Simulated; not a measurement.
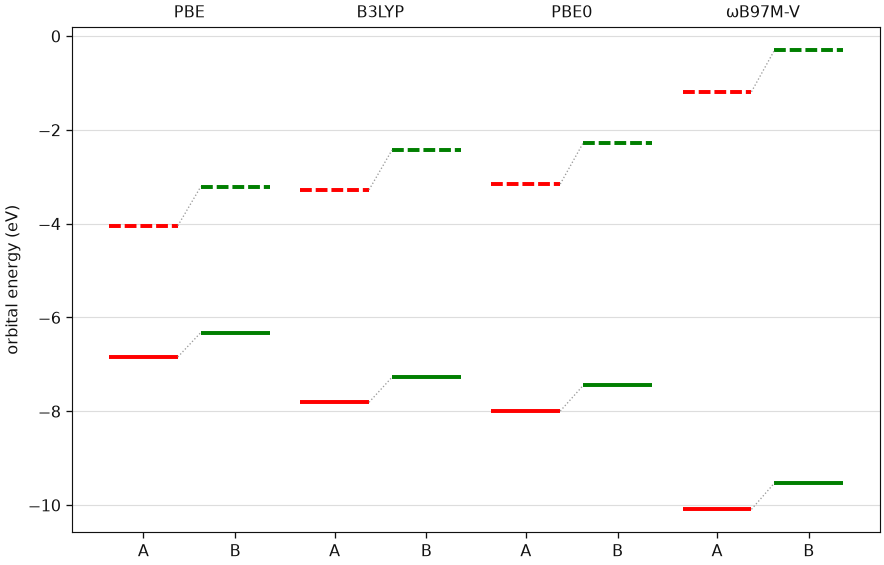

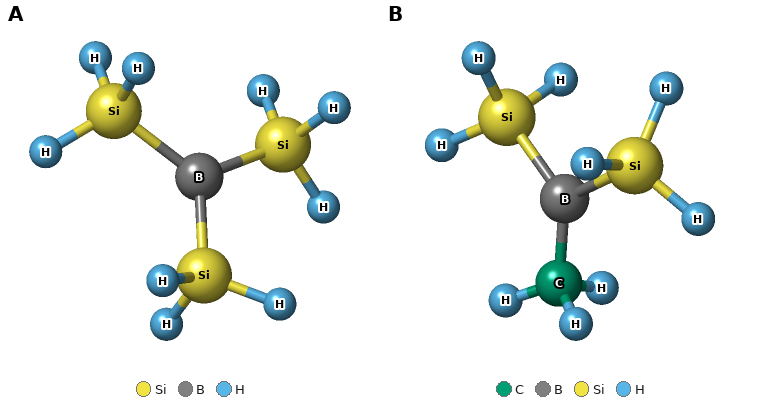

One change: A, BSi₃H₉ (SMILES [SiH3]B([SiH3])[SiH3]), becomes B, CH₉BSi₂ (SMILES CB([SiH3])[SiH3]). SiH₃ on B is replaced by CH₃. HOMO (solid) and LUMO (dashed) computed in def2-TZVPP at PBE0-D4/def2-TZVP geometries, both minima by their frequencies, gas phase.

**What does the change do to HOMO and LUMO?**

PBE: the HOMO rises by 0.52 eV, the LUMO rises by 0.83 eV, and the separation goes from 2.80 to 3.11 eV. B3LYP: the HOMO rises by 0.53 eV, the LUMO rises by 0.85 eV, and the separation goes from 4.53 to 4.84 eV. PBE0: the HOMO rises by 0.55 eV, the LUMO rises by 0.88 eV, and the separation goes from 4.84 to 5.17 eV. ωB97M-V: the HOMO rises by 0.56 eV, the LUMO rises by 0.88 eV, and the separation goes from 8.90 to 9.23 eV.

**Do the functionals agree on the effect?**

They agree on the direction for both levels; the HOMO shift lies between 0.52 and 0.56 eV and the LUMO shift between 0.83 and 0.88 eV, while the separations themselves differ by up to 6.1 eV between functionals.
